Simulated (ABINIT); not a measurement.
# Converging GW for BaTiO3 (R3m) in ABINIT

Wanted: a converged G0W0 gap of BaTiO3 (R3m), or an estimate of the limit.

Program: ABINIT 10.8.3. Level of theory: LDA and many-body steps on it, plane waves. Results are calculated unless marked as measured.

## 1. The starting structure

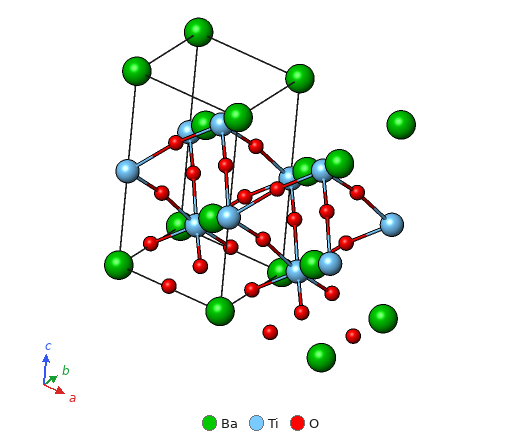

Start, viewed slightly off an axis; barium green, titanium blue, oxygen red. 2×1×1 cells are drawn. This picture shows the conventional cell, with its axes. Some periodic images of atoms are drawn too.

The cell and positions come from the Crystallography Open Database and are kept as given unless a step says otherwise. Spin-orbit coupling is left out unless a step names it.

## 2. Empty states on the mesh, 4×4×4 mesh, 503 bands

This step: ABINIT 10.8.3; DFT, LDA, plane waves, norm-conserving pseudopotentials.

The sums over transitions need many empty states on a uniform mesh; this step solves for them.

The input, run.abi:

```
acell 3*1.0 Angstrom
rprim 
  2.827366608379 1.632380872429 2.318393493212
  -2.827366608379 1.632380872429 2.318393493212
  -0.000000000000 -3.264761744908 2.318393493176
ntypat 3
znucl 56 22 8
natom 5
typat 1 2 3 3 3
xred 
  0.000000000000 0.000000000000 0.000000000000
  0.484500000000 0.484500000000 0.484500000000
  0.508600000000 0.508600000000 0.017500000000
  0.017500000000 0.508600000000 0.508600000000
  0.508600000000 0.017500000000 0.508600000000
pp_dirpath "pseudos"
pseudos "Ba.upf, Ti.upf, O.upf"
ecut 38
ngkpt 4 4 4
nshiftk 1
shiftk 0 0 0
kptopt 1
chksymbreak 0
irdden 1
istwfk *1
nband 503
prtvol 0
optdriver 6
gwr_task "HDIAGO"
paral_kgb 0
occopt 1
indata_prefix "in"
outdata_prefix "out"
tmpdata_prefix "tmp"
```

Command:

```
OMP_NUM_THREADS=1 mpirun -n 4 abinit run.abi > log
```

The log of the run:

```text
.Version 10.8.3 of ABINIT. v10.8.2 released Aug 2026.

 Symmetries : space group R3 m (#160); Bravais hR (rhombohedral)
[... echo of the input left out ...]
== DATASET  1 ==================================================================
-   mpi_nproc: 4, omp_nthreads: 1 (-1 if OMP is not activated)

--- !DatasetInfo
iteration_state: {dtset: 1, }
dimensions: {natom: 5, nkpt: 13, mband: 503, nsppol: 1, nspinor: 1, nspden: 1, mpw: 4921, }
cutoff_energies: {ecut:  38.0, pawecutdg:  -1.0, }
[...]
Indirect band gap semiconductor
 Fundamental gap:     2.348 (eV)
   VBM:     6.203 (eV) at k: [ 5.0000E-01,  5.0000E-01,  5.0000E-01]
   CBM:     8.551 (eV) at k: [ 0.0000E+00,  0.0000E+00,  0.0000E+00]
 Direct gap:         2.731 (eV) at k: [ 0.0000E+00,  0.0000E+00,  0.0000E+00]

== END DATASET(S) ==============================================================
================================================================================

 -outvars: echo values of variables after computation  --------
           etotal      0.0000000000E+00
            nband         503
             nkpt          13
          spgroup         160
 [... the other variables as echoed above ...]

 Calculation completed.
```

The job ended after 4.8 min (4 MPI ranks of Arm Neoverse V2, shared host; peak memory 5.4 GiB; 19 min of CPU time).

Numbers from this step:

- gap: 2.348 eV
- k of the valence top: 0.5, 0.5, 0.5
- k of the conduction bottom: 0, 0, 0
- least direct gap: 2.731 eV
- k points computed: 13
- lowest point of the top converged band, above the valence top: 205.0185 eV

On this mesh the gap is 2.348 eV.

The density comes from a self-consistent run that is not shown.

## 3. Screening, 4×4×4 mesh, 114 bands, screening to 93.3 eV

The RPA dielectric matrix is built and inverted for each q.

This step: RPA screening on LDA, plane waves, norm-conserving pseudopotentials.

Edit run.abi of step 2 so:

```diff
@@ -23,10 +23,11 @@
 chksymbreak 0
-irdden 1
 istwfk *1
-nband 503
-prtvol 0
-optdriver 6
-gwr_task "HDIAGO"
-paral_kgb 0
 occopt 1
+irdwfk 1
+optdriver 3
+nband 114
+ecuteps 3.43
+inclvkb 2
+awtr 1
+symchi 1
 indata_prefix "in"
```

The log of the run:

```text
.Version 10.8.3 of ABINIT. v10.8.2 released Aug 2026.

 Symmetries : space group R3 m (#160); Bravais hR (rhombohedral)
[... echo of the input left out ...]
== DATASET  1 ==================================================================
-   mpi_nproc: 4, omp_nthreads: 1 (-1 if OMP is not activated)

--- !DatasetInfo
iteration_state: {dtset: 1, }
dimensions: {natom: 5, nkpt: 13, mband: 114, nsppol: 1, nspinor: 1, nspden: 1, mpw: 4921, }
cutoff_energies: {ecut:  38.0, pawecutdg:  -1.0, }
electrons: {nelect:   4.00000000E+01, charge:   0.00000000E+00, occopt:   1.00000000E+00, tsmear:   1.00000000E-02, }

 SCREENING: Calculation of the susceptibility and dielectric matrices

 Based on a program developped by R.W. Godby, V. Olevano, G. Onida, and L. Reining.
 Incorporated in ABINIT by V. Olevano, G.-M. Rignanese, and M. Torrent.
.Using double precision arithmetic ; gwpc =  8

[... cell and pseudopotentials left out ...]
--------------------------------------------------------------------------------

 ==== K-mesh for the wavefunctions ====
 Number of points in the irreducible wedge :    13
[... list of points left out ...]
 Together with  6 symmetry operations and time-reversal symmetry
 yields    64 points in the full Brillouin Zone.

 ==== Q-mesh for the screening function ====
 Number of points in the irreducible wedge :    13
[... list of points left out ...]
 Together with  6 symmetry operations and time-reversal symmetry
 yields    64 points in the full Brillouin Zone.

 setmesh: FFT mesh size selected  =    27x   27x   27
          total number of points  =        19683

 vcoul_init : cutoff-mode = AUXILIARY_FUNCTION
 q-points for optical limit:   1
     1)      0.000010    0.000020    0.000030

- screening: taking advantage of time-reversal symmetry
- Maximum band index for partially occupied states nbvw = 20
- Remaining bands to be divided among processors   nbcw = 94
- Number of bands treated by each node ~23

 Number of electrons calculated from density =   40.0000; Expected =   40.0000
 average of density, n =  0.092325
 r_s =    1.3726
 omega_plasma =   29.3100 [eV]

 calculating chi0 at frequencies [eV] :
  1    0.000000E+00    0.000000E+00
  2    0.000000E+00    2.931003E+01

--------------------------------------------------------------------------------
  q-point number  1        q = ( 0.000000, 0.000000, 0.000000) [r.l.u.]
--------------------------------------------------------------------------------
[... chi0 elements left out ...]
 For q-point:  0.000010 0.000020 0.000030
  dielectric constant =   5.4821
  dielectric constant without local fields =   6.0422

  Average fulfillment of the sum rule on Im[epsilon] for q-point    1 :     64.92  [%]
[... wings left out ...]
  q-point number  2        q = ( 0.250000, 0.000000, 0.000000) [r.l.u.]
--------------------------------------------------------------------------------
[... chi0 elements left out ...]
  Average fulfillment of the sum rule on Im[epsilon] for q-point    2 :     76.02  [%]

 [... 11 further q-points ...]
```

Wall time 77 s (4 MPI ranks); peak memory 1.2 GiB.

This step gave:

```
ε∞ with local fields, on this mesh, along the program's q direction : 5.482
the same without local fields                                       : 6.042
plasma frequency                                                    : 29.31 eV
plane waves in the screening matrix                                 : 123
```

Local fields lower ε∞ by 9 %. On a Γ-centred mesh this coarse the value itself is usually too large, while a short band sum pulls it down.

## 4. 114 bands, 93.3 eV

The self-energy is evaluated for the states that the input lists, and the levels follow from it, in one-shot runs by the linearised quasiparticle equation.

This step: G0W0 on LDA, plane waves, norm-conserving pseudopotentials.

Edit run.abi of step 3 so:

```diff
@@ -26,8 +26,21 @@
 irdwfk 1
-optdriver 3
+optdriver 4
 nband 114
+gwcalctyp 0
+ecutsigx 38
+symsigma 1
+nkptgw 4
+kptgw 
+  0.5000000000 0.5000000000 0.5000000000
+  0.0000000000 0.0000000000 0.0000000000
+  0.5000000000 0.0000000000 0.0000000000
+  0.5000000000 0.5000000000 0.0000000000
+bdgw 
+  18 23
+  19 22
+  19 22
+  19 22
 ecuteps 3.43
-inclvkb 2
-awtr 1
-symchi 1
+irdscr 1
+ppmodel 1
 indata_prefix "in"
```

The log of the run:

```text
.Version 10.8.3 of ABINIT. v10.8.2 released Aug 2026.

 Symmetries : space group R3 m (#160); Bravais hR (rhombohedral)
[... echo of the input left out ...]
== DATASET  1 ==================================================================
-   mpi_nproc: 4, omp_nthreads: 1 (-1 if OMP is not activated)

--- !DatasetInfo
iteration_state: {dtset: 1, }
dimensions: {natom: 5, nkpt: 13, mband: 114, nsppol: 1, nspinor: 1, nspden: 1, mpw: 4921, }
cutoff_energies: {ecut:  38.0, pawecutdg:  -1.0, }
electrons: {nelect:   4.00000000E+01, charge:   0.00000000E+00, occopt:   1.00000000E+00, tsmear:   1.00000000E-02, }

 SIGMA: Calculation of the GW corrections

 Based on a program developped by R.W. Godby, V. Olevano, G. Onida, and L. Reining.
 Incorporated in ABINIT by V. Olevano, G.-M. Rignanese, and M. Torrent.
.Using double precision arithmetic ; gwpc =  8

[... cell and pseudopotentials left out ...]
--------------------------------------------------------------------------------

 ==== K-mesh for the wavefunctions ====
 Number of points in the irreducible wedge :    13
[... list of points left out ...]
 Together with  6 symmetry operations and time-reversal symmetry
 yields    64 points in the full Brillouin Zone.

 ==== Q-mesh for screening function ====
 Number of points in the irreducible wedge :    13
[... list of points left out ...]
 Together with  6 symmetry operations and time-reversal symmetry
 yields    64 points in the full Brillouin Zone.

 vcoul_init : cutoff-mode = AUXILIARY_FUNCTION
 q-points for optical limit:   1
     1)      0.000010    0.000020    0.000030
 setmesh: FFT mesh size selected  =    45x   45x   45
          total number of points  =        91125

 Number of electrons calculated from density =   40.0000; Expected =   40.0000
 average of density, n =  0.092325
 r_s =    1.3726
 omega_plasma =   29.3100 [eV]

 === KS Band Gaps ===
  >>>> For spin  1
   Minimum direct gap =   2.7310 [eV], located at k-point      :   0.0000  0.0000  0.0000
   Fundamental gap    =   2.3481 [eV], Top of valence bands at :   0.5000  0.5000  0.5000
                                       Bottom of conduction at :   0.0000  0.0000  0.0000
 SIGMA fundamental parameters:
 PLASMON POLE MODEL  1
 number of plane-waves for SigmaX                 4921
 number of plane-waves for SigmaC and W            123
 number of plane-waves for wavefunctions          4921
 number of bands                                   114
 number of independent spin polarizations            1
 number of spinorial components                      1
 number of k-points in IBZ                          13
 number of q-points in IBZ                          13
 number of symmetry operations                       6
 number of k-points in BZ                           64
 number of q-points in BZ                           64
 number of frequencies for dSigma/dE                 9
 frequency step for dSigma/dE [eV]                0.25
 number of omega for Sigma on real axis              0
 max omega for Sigma on real axis  [eV]           0.00
 zcut for avoiding poles [eV]                     0.10

 EPSILON^-1 parameters (SCR file):
 dimension of the eps^-1 matrix on file            123
 dimension of the eps^-1 matrix used               123
 number of plane-waves for wavefunctions          4921
 number of bands                                   114
 number of q-points in IBZ                          13
 number of frequencies                               2
 number of real frequencies                          1
 number of imag frequencies                          1

 matrix elements of self-energy operator (all in [eV])

 Perturbative Calculation

--- !SelfEnergy_ee
iteration_state: {dtset: 1, }
kpoint     : [   0.500,    0.500,    0.500, ]
spin       : 1
KS_gap     :    4.363
QP_gap     :    6.358
Delta_QP_KS:    1.995
data: !SigmaeeData |
     Band     E0 <VxcDFT>   SigX SigC(E0)      Z dSigC/dE  Sig(E)    E-E0       E
       18   6.187 -19.725 -24.882   4.937   0.771  -0.297 -19.895  -0.170   6.018
       19   6.187 -19.725 -24.882   4.937   0.771  -0.297 -19.895  -0.170   6.018
       20   6.203 -19.741 -24.911   4.946   0.771  -0.297 -19.913  -0.173   6.030
       21  10.566 -21.478 -13.087  -5.973   0.754  -0.327 -19.656   1.822  12.388
       22  10.718 -21.654 -13.172  -6.019   0.751  -0.332 -19.805   1.849  12.568
       23  10.718 -21.654 -13.172  -6.019   0.751  -0.332 -19.805   1.849  12.568

--- !SelfEnergy_ee
iteration_state: {dtset: 1, }
kpoint     : [   0.000,    0.000,    0.000, ]
spin       : 1
KS_gap     :    2.731
QP_gap     :    4.497
Delta_QP_KS:    1.766
data: !SigmaeeData |
     Band     E0 <VxcDFT>   SigX SigC(E0)      Z dSigC/dE  Sig(E)    E-E0       E
[...]
--- !SelfEnergy_ee
iteration_state: {dtset: 1, }
kpoint     : [   0.500,    0.000,    0.000, ]
spin       : 1
KS_gap     :    3.344
QP_gap     :    5.214
Delta_QP_KS:    1.871
data: !SigmaeeData |
     Band     E0 <VxcDFT>   SigX SigC(E0)      Z dSigC/dE  Sig(E)    E-E0       E
[...]
--- !SelfEnergy_ee
iteration_state: {dtset: 1, }
kpoint     : [   0.500,    0.500,    0.000, ]
spin       : 1
KS_gap     :    3.964
QP_gap     :    5.953
Delta_QP_KS:    1.989
data: !SigmaeeData |
     Band     E0 <VxcDFT>   SigX SigC(E0)      Z dSigC/dE  Sig(E)    E-E0       E
[...]
20   6.124 -19.576 -24.727   4.915   0.772  -0.296 -19.758  -0.182   5.942
       21  10.088 -21.227 -13.267  -5.586   0.761  -0.314 -19.421   1.807  11.894
       22  10.088 -21.197 -13.267  -5.586   0.761  -0.314 -19.413   1.784  11.872

== END DATASET(S) ==============================================================
================================================================================

 -outvars: echo values of variables after computation  --------
           etotal      0.0000000000E+00
            nband         114
             nkpt          13
          spgroup         160
 [... the other variables as echoed above ...]

 Calculation completed.
```

Run time: 12 s. Hardware: 4 MPI ranks; peak memory 0.96 GiB; 47 s of CPU time.

This step gave:

| Item | Value |
| --- | --- |
| G0W0 gap on the mesh | 4.147 eV |
| starting gap on the mesh | 2.348 eV |
| k of the valence top | 0.5, 0.5, 0.5 |
| k of the conduction bottom | 0, 0, 0 |
| Z at the valence top | 0.771 |
| Z at the conduction bottom | 0.787 |
| least direct G0W0 gap on the computed points | 4.498 eV |

The gap on the mesh goes from 2.35 eV to 4.15 eV, a correction of +1.80 eV.

## 5. Screening, 4×4×4 mesh, 163 bands, screening to 123.5 eV

This step: RPA screening on LDA, plane waves, norm-conserving pseudopotentials.

Edit run.abi of step 4 so:

```diff
@@ -26,21 +26,8 @@
 irdwfk 1
-optdriver 4
-nband 114
-gwcalctyp 0
-ecutsigx 38
-symsigma 1
-nkptgw 4
-kptgw 
-  0.5000000000 0.5000000000 0.5000000000
-  0.0000000000 0.0000000000 0.0000000000
-  0.5000000000 0.0000000000 0.0000000000
-  0.5000000000 0.5000000000 0.0000000000
-bdgw 
-  18 23
-  19 22
-  19 22
-  19 22
-ecuteps 3.43
-irdscr 1
-ppmodel 1
+optdriver 3
+nband 163
+ecuteps 4.54
+inclvkb 2
+awtr 1
+symchi 1
 indata_prefix "in"
```

The log of the run:

```text
.Version 10.8.3 of ABINIT. v10.8.2 released Aug 2026.

 Symmetries : space group R3 m (#160); Bravais hR (rhombohedral)
[... echo of the input left out ...]
== DATASET  1 ==================================================================
-   mpi_nproc: 4, omp_nthreads: 1 (-1 if OMP is not activated)

--- !DatasetInfo
iteration_state: {dtset: 1, }
dimensions: {natom: 5, nkpt: 13, mband: 163, nsppol: 1, nspinor: 1, nspden: 1, mpw: 4921, }
cutoff_energies: {ecut:  38.0, pawecutdg:  -1.0, }
electrons: {nelect:   4.00000000E+01, charge:   0.00000000E+00, occopt:   1.00000000E+00, tsmear:   1.00000000E-02, }

 SCREENING: Calculation of the susceptibility and dielectric matrices

 Based on a program developped by R.W. Godby, V. Olevano, G. Onida, and L. Reining.
 Incorporated in ABINIT by V. Olevano, G.-M. Rignanese, and M. Torrent.
.Using double precision arithmetic ; gwpc =  8

[... cell and pseudopotentials left out ...]
--------------------------------------------------------------------------------

 ==== K-mesh for the wavefunctions ====
 Number of points in the irreducible wedge :    13
[... list of points left out ...]
 Together with  6 symmetry operations and time-reversal symmetry
 yields    64 points in the full Brillouin Zone.

 ==== Q-mesh for the screening function ====
 Number of points in the irreducible wedge :    13
[... list of points left out ...]
 Together with  6 symmetry operations and time-reversal symmetry
 yields    64 points in the full Brillouin Zone.

 setmesh: FFT mesh size selected  =    30x   30x   30
          total number of points  =        27000

 vcoul_init : cutoff-mode = AUXILIARY_FUNCTION
 q-points for optical limit:   1
     1)      0.000010    0.000020    0.000030

- screening: taking advantage of time-reversal symmetry
- Maximum band index for partially occupied states nbvw = 20
- Remaining bands to be divided among processors   nbcw = 143
- Number of bands treated by each node ~35

 Number of electrons calculated from density =   40.0000; Expected =   40.0000
 average of density, n =  0.092325
 r_s =    1.3726
 omega_plasma =   29.3100 [eV]

 calculating chi0 at frequencies [eV] :
  1    0.000000E+00    0.000000E+00
  2    0.000000E+00    2.931003E+01

--------------------------------------------------------------------------------
  q-point number  1        q = ( 0.000000, 0.000000, 0.000000) [r.l.u.]
--------------------------------------------------------------------------------
[... chi0 elements left out ...]
 For q-point:  0.000010 0.000020 0.000030
  dielectric constant =   5.4191
  dielectric constant without local fields =   6.0493

  Average fulfillment of the sum rule on Im[epsilon] for q-point    1 :     73.08  [%]
[... wings left out ...]
  q-point number  2        q = ( 0.250000, 0.000000, 0.000000) [r.l.u.]
--------------------------------------------------------------------------------
[... chi0 elements left out ...]
  Average fulfillment of the sum rule on Im[epsilon] for q-point    2 :     82.17  [%]

 [... 11 further q-points ...]
```

Elapsed: 2.6 min, on 4 MPI ranks; peak memory 1.8 GiB; 10 min of CPU time.

Numbers from this step:

```yaml
eps_infinity_with_local_fields_on_this_mesh_along_the_program_s_q_direction: 5.419
the_same_without_local_fields: 6.049
plasma_frequency: 29.31 eV
plane_waves_in_the_screening_matrix: 203
```

[end of part 1 of 2]

[Paths, hosts, dates, memory and timing lines, banners, echoed tables and standing remarks are left out of the program output.]

[Logs are printed without paths, hosts, clocks, repeated set-up lines and the standing remarks that a program may print on its own settings, such as how far it seeks lower states.]

[Runs of the session that timed out or met a known fault of the program may be left out.]

[Hosts, paths, dates, database ids (printed as entryN), source tags and the programs' standing remarks are cut or masked in the printed files.]

[G0W0 gaps are taken among the corrected bands and points alone; a level outside them can change the order at an edge.]

[Where the unnamed code stands beside ABINIT at settings called matched, ABINIT's density can come from a denser mesh and the files from another edition; pairs whose starting gaps differed by over 0.03 eV were left out, so agreement reads better than it is.]
